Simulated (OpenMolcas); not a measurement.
## Excited-state calculation of C3NiO3 (charge +1) (part 2 of 3)

C3NiO3, charge +1, multiplicity 2; MC-PDFT (ftBLYP)/ANO-RCC-VDZ, DKH2 (OpenMolcas 26.06). The geometry comes from this level: GFN2-xTB.

Geometry of the input (Å):
```
Ni 0.1364  0.2545  -0.0161
C  1.9874  -0.1977  -0.0873
O  3.0660  -0.4782  -0.1207
C  -1.1641  1.6539  0.0108
O  -1.9172  2.4754  0.0342
C  -0.7861  -1.3653  0.0612
O  -1.3224  -2.3425  0.1179
```

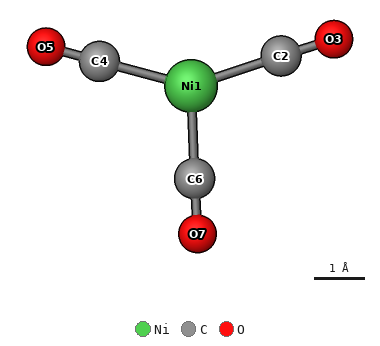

The structure as given in the input (ball-and-stick view, seen on its broad side; atoms are numbered from 1 in the order of the input). Sticks mark near contacts.

What the program printed, continued
```
      Average CI energy                           -1857.09843456
      RASSCF energy for state  5                  -1857.08679955
      Super-CI energy                                -0.00000000
      RASSCF energy change                           -0.00000000
      Max change in MO coefficients               3.809E-06
      Max non-diagonal density matrix element     3.126E-06
      Maximum BLB matrix element                  8.784E-06
      (orbital pair  34,  72 in symmetry   1)
      Norm of electronic gradient            7.344E-02
--

      Final state energy(ies):
      ------------------------

::    RASSCF root number  1 Total energy:  -1857.11603758
::    RASSCF root number  2 Total energy:  -1857.10367284
::    RASSCF root number  3 Total energy:  -1857.09495180
::    RASSCF root number  4 Total energy:  -1857.09071105
::    RASSCF root number  5 Total energy:  -1857.08679955
      Von Neumann Entropy (Root   1) =  0.50000

      Mulliken population analysis for root number:  1
      -----------------------------------------------

++    Molecular charges:
      ------------------

      Mulliken charges per centre
      ---------------------------

                NI1     C2      O3      C4      O5      C6      O7
      Total   27.5418  5.6254  8.1918  5.6258  8.1919  5.6284  8.1949

      N-E      0.4582  0.3746 -0.1918  0.3742 -0.1919  0.3716 -0.1949

      Total electronic charge=   69.000000

      Total            charge=    1.000000
--

      Expectation values of various properties for root number:  1
      -----------------------------------------------------------

++    Molecular properties:
      ---------------------

      Charge (e):
                      =    1.0000
      Dipole Moment (debye):
      Origin of the operator (angstrom)=    0.0393    0.0726   -0.0043
                   X=  4.3324E-01               Y=  8.2946E-01               Z= -6.1382E-02           Total=  9.3780E-01
      Center of Charge (angstrom)
                     X=    0.12946030               Y=    0.24533314               Z=   -0.01711926
      Quadrupole Moment (debye*angstrom):
      Origin of the operator (angstrom)=    0.0393    0.0726   -0.0043
                  XX= -3.9123E+01              XY= -4.0124E-01              XZ= -5.6797E-02              YY= -3.9723E+01
                  YZ=  6.9434E-03              ZZ= -4.0775E+01
      In traceless form (debye*angstrom)
                  XX=  1.1265E+00              XY= -6.0186E-01              XZ= -8.5196E-02              YY=  2.2631E-01
                  YZ=  1.0415E-02              ZZ= -1.3529E+00
--

      Mulliken spin population analysis for root number:  1
      ---------------------------------------------------

++    Molecular charges:
      ------------------

      Mulliken spin population per centre
      ---------------------------

                NI1     C2      O3      C4      O5      C6      O7
      Total    0.9435  0.0165  0.0033  0.0158  0.0032  0.0175  0.0001

      Total electronic spin=    1.000000
--

      LoProp population analysis for root number:  1
      -----------------------------------------------

++    LoProp analysis:
      ----------------

++    Static properties:
      ------------------

      LoProp Charges per center

                   NI1      C2       O3       C4       O5       C6       O7
      Nuclear     28.0000   6.0000   8.0000   6.0000   8.0000   6.0000   8.0000
      Electronic -27.3442  -5.7907  -8.0802  -5.7898  -8.0799  -5.8262  -8.0890

      Total        0.6558   0.2093  -0.0802   0.2102  -0.0799   0.1738  -0.0890
--

      Natural Bond Order analysis for root number:  1

++    Natural Bond Order analysis
      ---------------------------
      Based on LoProp computed density
      -------------------------------------------------------------------------------------
      Atom A       Atom B       Bond Order
      -------------------------------------------------------------------------------------
      NBO located      1.011 non-bonded electrons on atom NI1
      NBO located      0.981 non-bonded electrons on atom NI1
      NBO located      0.989 non-bonded electrons on atom NI1
      NBO located      0.991 non-bonded electrons on atom NI1
      NBO located      0.988 non-bonded electrons on atom NI1
      NBO located      0.997 non-bonded electrons on atom NI1
      NBO located      0.999 non-bonded electrons on atom NI1
      NBO located      1.000 non-bonded electrons on atom NI1
      NBO located      1.000 non-bonded electrons on atom NI1
      NBO located      1.000 non-bonded electrons on atom NI1
      NBO located      1.000 non-bonded electrons on atom NI1
      NBO located      1.000 non-bonded electrons on atom NI1
      NBO located      0.995 non-bonded electrons on atom C2
      NBO located      0.999 non-bonded electrons on atom O3
      NBO located      0.995 non-bonded electrons on atom C4
      NBO located      0.999 non-bonded electrons on atom O5
      NBO located      0.995 non-bonded electrons on atom C6
      NBO located      0.999 non-bonded electrons on atom O7
      The remaining   18.798 electrons are to be considered as diffuse
--

--

      Von Neumann Entropy (Root   2) =  0.50000

      Mulliken population analysis for root number:  2
      -----------------------------------------------

++    Molecular charges:
      ------------------

      Mulliken charges per centre
      ---------------------------

                NI1     C2      O3      C4      O5      C6      O7
      Total   27.5016  5.6368  8.1954  5.6367  8.1955  5.6386  8.1953

      N-E      0.4984  0.3632 -0.1954  0.3633 -0.1955  0.3614 -0.1953

      Total electronic charge=   69.000000

      Total            charge=    1.000000
--

      Expectation values of various properties for root number:  2
      -----------------------------------------------------------

++    Molecular properties:
      ---------------------

      Charge (e):
                      =    1.0000
      Dipole Moment (debye):
      Origin of the operator (angstrom)=    0.0393    0.0726   -0.0043
                   X=  1.6765E-01               Y=  3.6795E-01               Z= -4.0730E-02           Total=  4.0640E-01
      Center of Charge (angstrom)
                     X=    0.07416694               Y=    0.14925007               Z=   -0.01281970
      Quadrupole Moment (debye*angstrom):
      Origin of the operator (angstrom)=    0.0393    0.0726   -0.0043
                  XX= -4.0193E+01              XY= -6.0678E-01              XZ=  3.8478E-02              YY= -4.1043E+01
                  YZ=  6.6420E-02              ZZ= -3.9786E+01
      In traceless form (debye*angstrom)
                  XX=  2.2152E-01              XY= -9.1018E-01              XZ=  5.7717E-02              YY= -1.0530E+00
                  YZ=  9.9629E-02              ZZ=  8.3150E-01
--

      Mulliken spin population analysis for root number:  2
      ---------------------------------------------------

++    Molecular charges:
      ------------------

      Mulliken spin population per centre
      ---------------------------

                NI1     C2      O3      C4      O5      C6      O7
      Total    0.9837  0.0051 -0.0003  0.0049 -0.0003  0.0073 -0.0003

      Total electronic spin=    1.000000
--

      LoProp population analysis for root number:  2
      -----------------------------------------------

++    LoProp analysis:
      ----------------

++    Static properties:
      ------------------

      LoProp Charges per center

                   NI1      C2       O3       C4       O5       C6       O7
      Nuclear     28.0000   6.0000   8.0000   6.0000   8.0000   6.0000   8.0000
      Electronic -27.2680  -5.8078  -8.0854  -5.8063  -8.0850  -5.8578  -8.0897

      Total        0.7320   0.1922  -0.0854   0.1937  -0.0850   0.1422  -0.0897
--

      Natural Bond Order analysis for root number:  2

++    Natural Bond Order analysis
      ---------------------------
      Based on LoProp computed density
      -------------------------------------------------------------------------------------
      Atom A       Atom B       Bond Order
      -------------------------------------------------------------------------------------
      NBO located      0.980 non-bonded electrons on atom NI1
      NBO located      1.012 non-bonded electrons on atom NI1
      NBO located      0.990 non-bonded electrons on atom NI1
      NBO located      0.990 non-bonded electrons on atom NI1
      NBO located      0.989 non-bonded electrons on atom NI1
      NBO located      0.993 non-bonded electrons on atom NI1
      NBO located      1.004 non-bonded electrons on atom NI1
      NBO located      0.999 non-bonded electrons on atom NI1
      NBO located      1.000 non-bonded electrons on atom NI1
      NBO located      1.000 non-bonded electrons on atom NI1
      NBO located      1.000 non-bonded electrons on atom NI1
      NBO located      1.000 non-bonded electrons on atom NI1
      NBO located      1.000 non-bonded electrons on atom NI1
      NBO located      0.995 non-bonded electrons on atom C2
      NBO located      0.999 non-bonded electrons on atom O3
      NBO located      0.995 non-bonded electrons on atom C4
      NBO located      0.999 non-bonded electrons on atom O5
      NBO located      0.995 non-bonded electrons on atom C6
      NBO located      0.999 non-bonded electrons on atom O7
      The remaining   17.739 electrons are to be considered as diffuse
--

--

      Von Neumann Entropy (Root   3) =  0.50000

      Mulliken population analysis for root number:  3
      -----------------------------------------------

++    Molecular charges:
      ------------------

      Mulliken charges per centre
      ---------------------------

                NI1     C2      O3      C4      O5      C6      O7
      Total   27.4956  5.6416  8.1947  5.6414  8.1949  5.6426  8.1892

      N-E      0.5044  0.3584 -0.1947  0.3586 -0.1949  0.3574 -0.1892

      Total electronic charge=   69.000000

      Total            charge=    1.000000
--

      Expectation values of various properties for root number:  3
      -----------------------------------------------------------

++    Molecular properties:
      ---------------------

      Charge (e):
                      =    1.0000
      Dipole Moment (debye):
      Origin of the operator (angstrom)=    0.0393    0.0726   -0.0043
                   X=  1.0371E-01               Y=  2.5310E-01               Z= -3.5983E-02           Total=  2.7588E-01
      Center of Charge (angstrom)
                     X=    0.06085461               Y=    0.12533769               Z=   -0.01183138
      Quadrupole Moment (debye*angstrom):
      Origin of the operator (angstrom)=    0.0393    0.0726   -0.0043
                  XX= -4.0085E+01              XY= -2.4772E-01              XZ= -9.8914E-04              YY= -4.0569E+01
                  YZ=  2.3981E-02              ZZ= -4.0344E+01
      In traceless form (debye*angstrom)
                  XX=  3.7193E-01              XY= -3.7159E-01              XZ= -1.4837E-03              YY= -3.5463E-01
                  YZ=  3.5972E-02              ZZ= -1.7292E-02
--

      Mulliken spin population analysis for root number:  3
      ---------------------------------------------------

++    Molecular charges:
      ------------------

      Mulliken spin population per centre
      ---------------------------

                NI1     C2      O3      C4      O5      C6      O7
      Total    0.9897  0.0003  0.0004  0.0002  0.0002  0.0034  0.0058

      Total electronic spin=    1.000000
--

      LoProp population analysis for root number:  3
      -----------------------------------------------

++    LoProp analysis:
      ----------------

++    Static properties:
      ------------------

      LoProp Charges per center

                   NI1      C2       O3       C4       O5       C6       O7
      Nuclear     28.0000   6.0000   8.0000   6.0000   8.0000   6.0000   8.0000
      Electronic -27.2776  -5.8086  -8.0850  -5.8071  -8.0848  -5.8543  -8.0827

      Total        0.7224   0.1914  -0.0850   0.1929  -0.0848   0.1457  -0.0827
--

      Natural Bond Order analysis for root number:  3

++    Natural Bond Order analysis
      ---------------------------
      Based on LoProp computed density
      -------------------------------------------------------------------------------------
      Atom A       Atom B       Bond Order
      -------------------------------------------------------------------------------------
      NBO located      0.981 non-bonded electrons on atom NI1
      NBO located      0.990 non-bonded electrons on atom NI1
      NBO located      0.990 non-bonded electrons on atom NI1
      NBO located      0.990 non-bonded electrons on atom NI1
      NBO located      1.005 non-bonded electrons on atom NI1
      NBO located      0.999 non-bonded electrons on atom NI1
      NBO located      1.000 non-bonded electrons on atom NI1
      NBO located      1.000 non-bonded electrons on atom NI1
      NBO located      1.000 non-bonded electrons on atom NI1
      NBO located      1.000 non-bonded electrons on atom NI1
      NBO located      1.000 non-bonded electrons on atom NI1
      NBO located      0.995 non-bonded electrons on atom C2
      NBO located      0.999 non-bonded electrons on atom O3
      NBO located      0.995 non-bonded electrons on atom C4
      NBO located      0.999 non-bonded electrons on atom O5
      NBO located      0.995 non-bonded electrons on atom C6
      NBO located      0.999 non-bonded electrons on atom O7
      The remaining   19.735 electrons are to be considered as diffuse
--

--

      Von Neumann Entropy (Root   4) =  0.50000

      Mulliken population analysis for root number:  4
      -----------------------------------------------

++    Molecular charges:
      ------------------

      Mulliken charges per centre
      ---------------------------

                NI1     C2      O3      C4      O5      C6      O7
      Total   27.4985  5.6395  8.1909  5.6392  8.1909  5.6459  8.1950

      N-E      0.5015  0.3605 -0.1909  0.3608 -0.1909  0.3541 -0.1950

      Total electronic charge=   69.000000

      Total            charge=    1.000000
--

      Expectation values of various properties for root number:  4
      -----------------------------------------------------------

++    Molecular properties:
      ---------------------

      Charge (e):
                      =    1.0000
      Dipole Moment (debye):
      Origin of the operator (angstrom)=    0.0393    0.0726   -0.0043
                   X=  1.9839E-01               Y=  4.2088E-01               Z= -4.2416E-02           Total=  4.6722E-01
      Center of Charge (angstrom)
                     X=    0.08056524               Y=    0.16026866               Z=   -0.01317057
      Quadrupole Moment (debye*angstrom):
      Origin of the operator (angstrom)=    0.0393    0.0726   -0.0043
                  XX= -3.9586E+01              XY= -1.0372E+00              XZ= -3.1480E-03              YY= -4.0857E+01
                  YZ=  6.9354E-02              ZZ= -4.0337E+01
      In traceless form (debye*angstrom)
                  XX=  1.0112E+00              XY= -1.5558E+00              XZ= -4.7220E-03              YY= -8.9601E-01
                  YZ=  1.0403E-01              ZZ= -1.1522E-01
--

      Mulliken spin population analysis for root number:  4
      ---------------------------------------------------

++    Molecular charges:
      ------------------

      Mulliken spin population per centre
      ---------------------------

                NI1     C2      O3      C4      O5      C6      O7
      Total    0.9867  0.0024  0.0042  0.0024  0.0042  0.0000  0.0000

      Total electronic spin=    1.000000
--

      LoProp population analysis for root number:  4
      -----------------------------------------------

++    LoProp analysis:
      ----------------

++    Static properties:
      ------------------

      LoProp Charges per center

                   NI1      C2       O3       C4       O5       C6       O7
      Nuclear     28.0000   6.0000   8.0000   6.0000   8.0000   6.0000   8.0000
      Electronic -27.2817  -5.8051  -8.0804  -5.8035  -8.0799  -5.8596  -8.0897

      Total        0.7183   0.1949  -0.0804   0.1965  -0.0799   0.1404  -0.0897
--

      Natural Bond Order analysis for root number:  4
```

Cost: the OpenMolcas run behind this (7 atoms in its input) took 11 s (wall time) on one thread of Arm Neoverse V2. The command was `pymolcas step6.inp > step6.log`. The host was shared, so the time is rough.
